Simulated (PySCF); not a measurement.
Excited-state calculation of C5H7GeN

System: C5H7GeN.
Method: TDDFT CAM-B3LYP/def2-SVPD, vertical, gas phase, core orbitals frozen in the response (PySCF 2.14.0).

The geometry comes from this level: PBE0-D3(BJ)/def2-SVP. It belongs to a series of runs on one base structure; here: H on C replaced by CN.

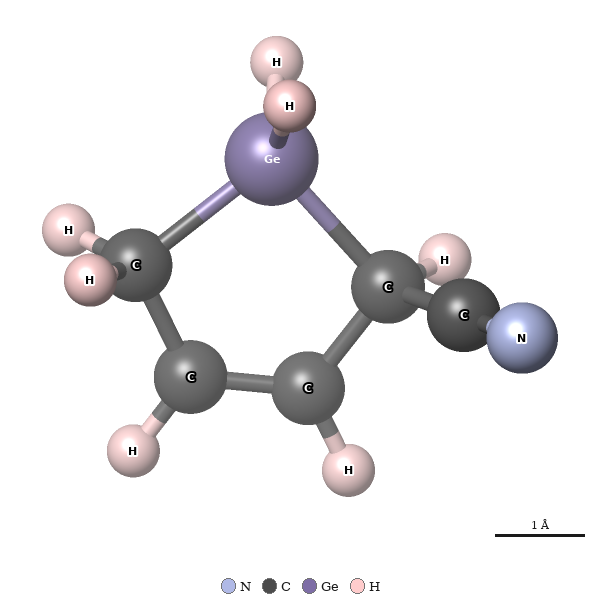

Fig. 1: The structure (ball-and-stick view, seen at a tilt). Sticks mark near contacts. Bond lengths as drawn: C–C 1.34 to 1.52 Å, C–Ge 1.97 to 2.00 Å, C–H 1.09 to 1.10 Å, C–N 1.16 Å and Ge–H 1.53 to 1.54 Å.

Input
```
{"job": {"kind": "uv", "xc": "CAM-B3LYP", "basis": "def2-SVPD", "ip": true}, "charge": 0, "multiplicity": 1}
N      2.950856     1.268846     0.943993
C      2.081690     0.923971     0.259044
C      0.975280     0.483750    -0.570246
C      0.742485    -1.011300    -0.492710
C     -0.405058    -1.487184     0.006951
C     -1.478222    -0.564722     0.509026
Ge    -0.788096     1.214010     0.036889
H      1.178152     0.803460    -1.606486
H      1.534944    -1.682535    -0.839733
H     -0.565010    -2.570120     0.062540
H     -2.454302    -0.774330     0.043419
H     -1.618724    -0.671708     1.597802
H     -0.646481     2.204372     1.199499
H     -1.527577     1.857521    -1.148302
```

The first line tells a small driver script what to run in PySCF; the rest is the geometry in Å.

Machine: 1 CPU thread, shared host.

Command:
```bash
OMP_NUM_THREADS=1 python <driver script> task.json out
```

Output
```
coarse grid: 55744 points
cycle   1  E = -2325.9239966931  dE =  3.522e-01  |g| = 6.253e-01  |ddm| = 6.485e+00
cycle   2  E = -2325.8217831506  dE =  1.022e-01  |g| = 9.702e-01  |ddm| = 1.927e+00
cycle   3  E = -2326.0035594478  dE = -1.818e-01  |g| = 1.464e-01  |ddm| = 1.248e+00
cycle   4  E = -2326.0072044093  dE = -3.645e-03  |g| = 5.175e-02  |ddm| = 2.233e-01
cycle   5  E = -2326.0076967248  dE = -4.923e-04  |g| = 5.186e-03  |ddm| = 9.117e-02
cycle   6  E = -2326.0077043794  dE = -7.655e-06  |g| = 2.021e-03  |ddm| = 1.610e-02
final grid: 117680 points
cycle   7  E = -2326.0076733351  dE = -4.897e-08  |g| = 2.154e-03  |ddm| = 1.018e-02
cycle   8  E = -2326.0076726552  dE =  6.799e-07  |g| = 2.730e-03  |ddm| = 7.830e-03
cycle   9  E = -2326.0076744874  dE = -1.832e-06  |g| = 2.957e-04  |ddm| = 4.353e-03
cycle  10  E = -2326.0076745078  dE = -2.037e-08  |g| = 9.477e-05  |ddm| = 4.914e-04
cycle  11  E = -2326.0076745096  dE = -1.852e-09  |g| = 1.595e-05  |ddm| = 1.363e-04
cycle  12  E = -2326.0076745098  dE = -1.342e-10  |g| = 5.779e-06  |ddm| = 8.695e-05
```

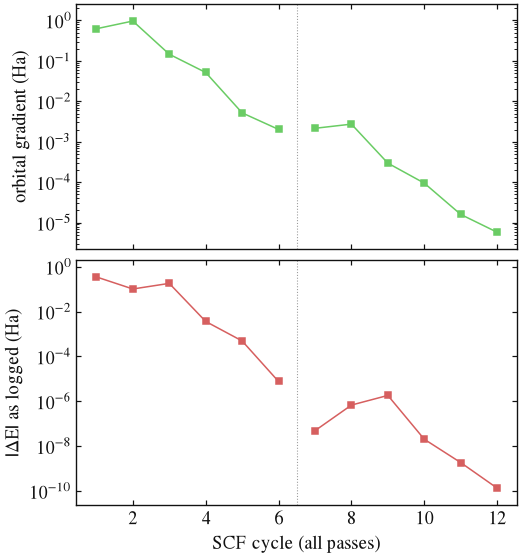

Fig. 2: Convergence of the self-consistent field: orbital gradient and size of the energy change against the SCF cycle. The dotted line marks the change from a coarse to the final integration grid. The first 6 cycles use a coarse grid, the final grid takes over at cycle 7, and the field converges after 12 cycles in all.

```
converged SCF energy = -2326.0076745098

Static polarisability (au): isotropic 88.252, principal 73.223 86.892 104.642

Singlet excitations
state   eV       nm        f      main configurations
  1   6.8358    181.4   0.06523   H->L 0.47, H-1->L 0.25
  2   7.0071    176.9   0.02947   H-1->L 0.43, H->L 0.31
  3   7.0616    175.6   0.03853   H->L+1 0.60, H->L+2 0.13, H->L+3 0.10
  4   7.3462    168.8   0.03291   H-1->L+1 0.22, H->L+2 0.17, H-1->L+4 0.14
  5   7.4098    167.3   0.00067   H->L+2 0.36, H->L+1 0.13
  6   7.5944    163.3   0.05639   H-2->L 0.17, H-1->L+1 0.15, H->L+2 0.15
  7   7.7162    160.7   0.00570   H->L+3 0.38, H-1->L+2 0.16
  8   7.7612    159.7   0.06614   H-1->L+2 0.36, H->L+2 0.09
  9   7.8555    157.8   0.00630   H-2->L 0.26, H-3->L 0.24, H->L+3 0.09
 10   7.8937    157.1   0.00636   H->L+4 0.19, H-1->L+3 0.18, H-2->L 0.16

Triplet excitations (Tamm-Dancoff, eV): 4.3188 6.0795 6.5228 6.6296
Vertical ionisation energy (delta-SCF) = 9.9009 eV
```

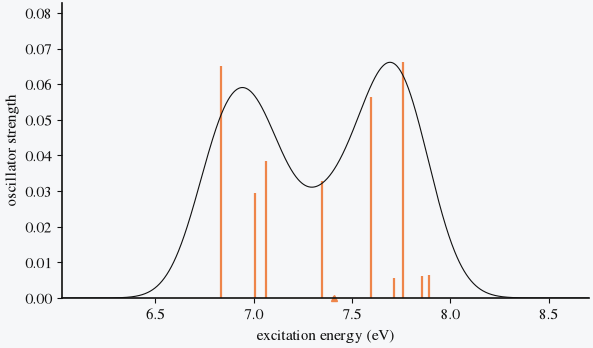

Fig. 3: Computed excitations as sticks (degenerate states added up, dark ones marked on the axis), with a Gaussian envelope of 0.35 eV full width at half maximum, scaled to the tallest. Of the 10 states the lowest lies at 6.84 eV (f = 0.065); the strongest line is at 7.76 eV, or 160 nm (f = 0.066).

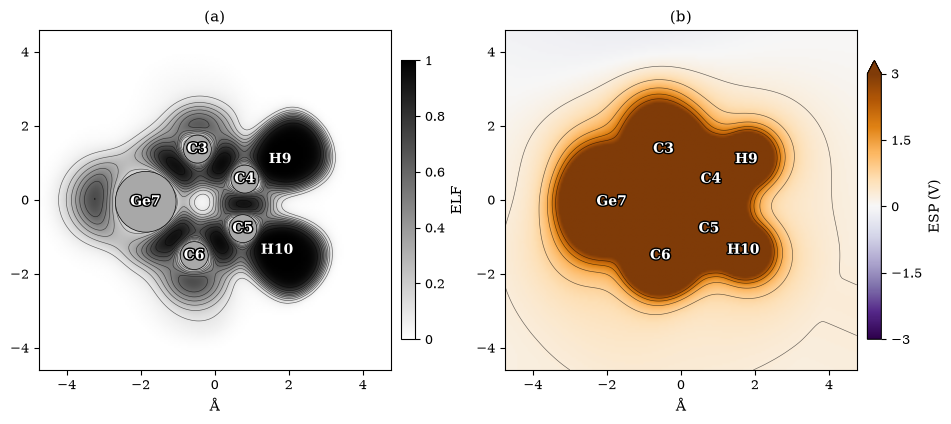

Fig. 4: (a) ELF; (b) molecular electrostatic potential on the plane of atoms C6, C5 and H10. Grey discs, where drawn, cover atomic cores. Atoms in the plane: C, Ge and H. C–C (1.34 Å): the ELF peaks at about 0.95 between the atoms (a double or triple bond). C–Ge (1.97 Å): the ELF peaks at about 0.95 in the valence shell of C, 0.7 Å from its nucleus, and is about 0.70 at the midpoint. C–C (1.50 Å): the ELF peaks at about 0.95 between the atoms, which marks a covalent bond. The potential has no marked negative region in this plane.

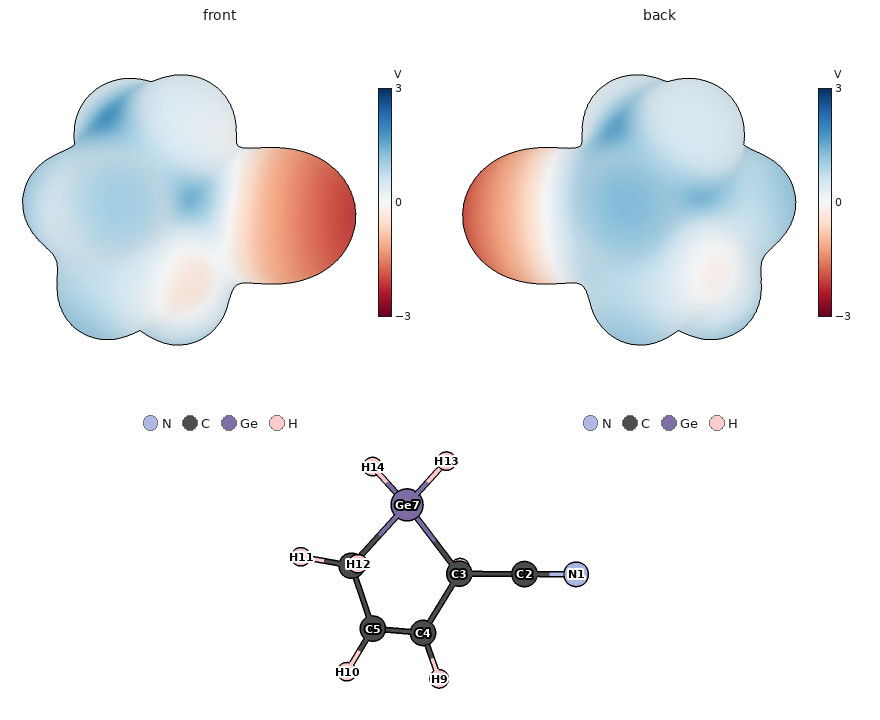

Fig. 5: The molecular electrostatic potential painted on the density surface at 0.002 e/bohr³, seen at a tilt and from behind; the colour scale runs from red (negative) to blue (positive). The bare structure is drawn below in the same view.

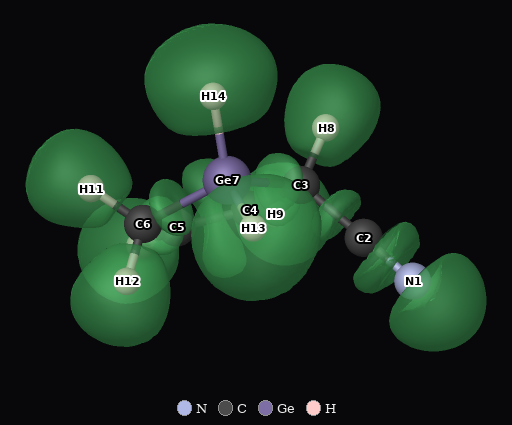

Fig. 6: Isosurface of the electron localisation function at 0.8 (green), seen from the side. Only the valence region is drawn (cores and ρ < 0.01 e/Å³ removed). Values along some short contacts: C–N (1.16 Å): the ELF peaks at about 0.85 between the atoms (a double or triple bond). C–C (1.34 Å): the ELF peaks at about 0.95 between the atoms (a double or triple bond).

Key numbers

```csv
quantity,value
outcome,converged
total energy,−2326.007675 hartree
HOMO,−9.17 eV
LUMO,0.69 eV
dipole moment,4.71 D
mean polarisability,88.25 a.u.
vertical ionisation energy,9.90 eV
lowest singlet excitation,6.84 eV
wall time,5.5 min
peak memory,1 GiB
```

Notes

Spin–orbit coupling is left out, which matters for the heavy atoms.

Hardware: one thread of Arm Neoverse N1. The machine was shared with other jobs.
